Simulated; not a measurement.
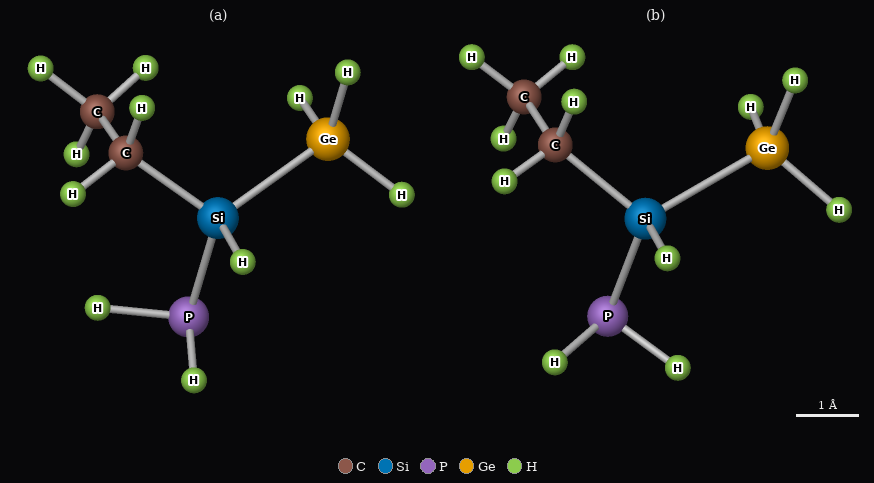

The structure of C2H11GePSi before (left) and after (right) a relaxation, at one scale.

Style: ball-and-stick. Shown face on.

The run was meant to prepare an end point of a later path (inversion) calculation, from a guessed geometry; whether the relaxed structure still is that end point isn't judged here.

Method: RHF/def2-SVP. (no spin polarisation; force threshold 0.015 eV/Å; at most 40 steps)

Q: Summarise the run.

A: Over 17 accepted moves (20 points after the start) the energy falls by 71.7 kJ/mol. Largest force component: 3.2 eV/Å at the start, 0.011 eV/Å at the end. The line search rejected the trial steps at points 6, 12, 13 of the run, counted from 0. The largest moves after the best rigid fit, 1.11 Å, are those of H atoms. By element the largest moves are H 1.11 Å, P 0.29 Å, C 0.29 Å, Si 0.18 Å, Ge 0.15 Å. Some distances before and after: Ge–Si 2.313 → 2.420 Å, P–Si 2.196 → 2.290 Å, C–H 1.182 → 1.092 Å, H–P 1.494 → 1.414 Å. Among the angles between lasting bonds that change: C–C–Si 109.1° → 116.3°, P–Si–H 105.1° → 110.9°, H–C–H 113.1° → 107.4°. Among other motions, groups turn about P–Si by about 55°. Cost: 79 s on 2 threads of Intel(R) Xeon(R) Platinum 8488C (Sapphire Rapids), on a shared host, peak memory 0.48 GiB.

Limits of the set-up: Hartree-Fock leaves out electron correlation.
